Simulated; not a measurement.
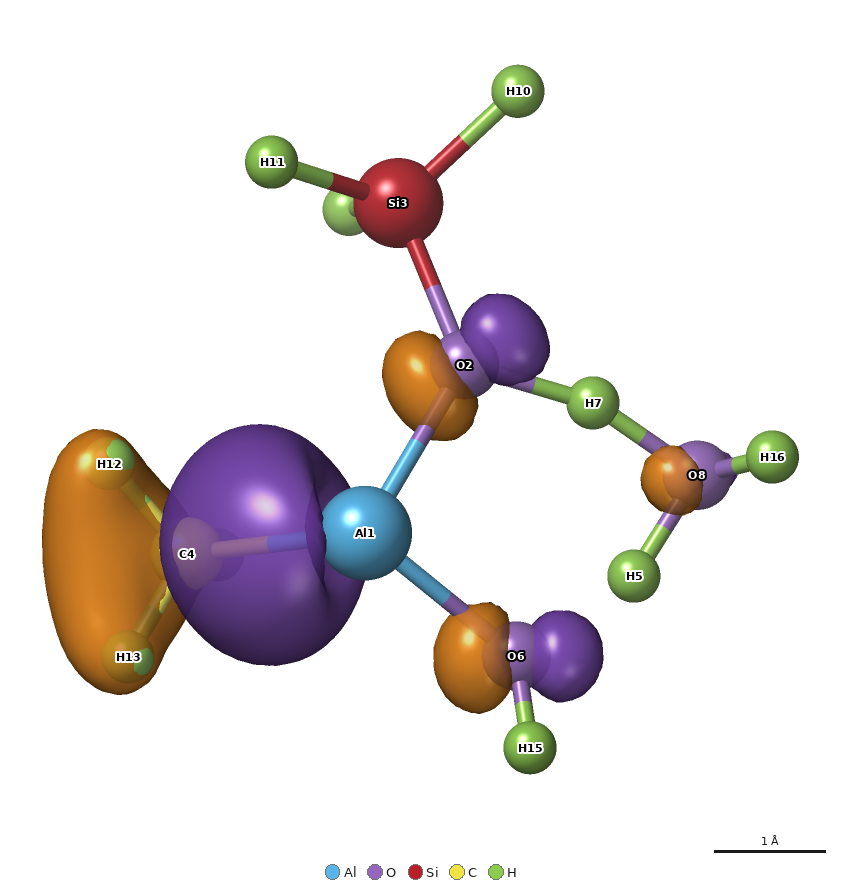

Figure 1: CH10AlO3Si (doublet). The HOMO−1 (α) at ±0.15 Å⁻³ᐟ² (orange and purple are the two phases), seen across its widest extent.

A transition-state structure; geometry: PBE0-D4/def2-TZVP.

Method: UKS PBE0-D4/def2-TZVPP.

```yaml
atoms:
  - { symbol: Al, position_ang: [0.1546, 1.2778, 0.2609] }
  - { symbol: O, position_ang: [0.6755, -0.4139, -0.3522] }
  - { symbol: Si, position_ang: [0.4769, -1.1096, -1.8397] }
  - { symbol: C, position_ang: [-1.6340, 1.6220, -0.4955] }
  - { symbol: H, position_ang: [0.6601, -0.4816, 2.1055] }
  - { symbol: O, position_ang: [0.1027, 0.7160, 2.0078] }
  - { symbol: H, position_ang: [0.9579, -1.0939, 0.6461] }
  - { symbol: O, position_ang: [1.0663, -1.4526, 1.7526] }
  - { symbol: H, position_ang: [-0.8787, -1.6999, -1.9734] }
  - { symbol: H, position_ang: [1.4927, -2.1840, -1.9872] }
  - { symbol: H, position_ang: [0.6756, -0.0780, -2.8875] }
  - { symbol: H, position_ang: [-1.6028, 1.7258, -1.5852] }
  - { symbol: H, position_ang: [-2.0676, 2.5449, -0.0996] }
  - { symbol: H, position_ang: [-2.3180, 0.7998, -0.2532] }
  - { symbol: H, position_ang: [0.2446, 1.3537, 2.7076] }
  - { symbol: H, position_ang: [1.9944, -1.5262, 1.9928] }
```

### Where does this orbital lie, and at what energy?

By Hirshfeld shares it lies mainly on C4 (about 45 %), Al1 (about 25 %) and O2 (about 5 %). Its energy is −8.06 eV.

The PBE0-D4/def2-TZVPP run behind this (16 atoms in its input) took 7 s of wall time on one NVIDIA H100 GPU, with 4 threads of AMD EPYC 7R13. Command: `dft run in.yaml --threads 4 --pin off --events-out ev --progress --plain --max-ram 66560MiB --backend cuda --devices 0, --max-vram 37GiB`. The host and GPU were shared, and the program was a development build.
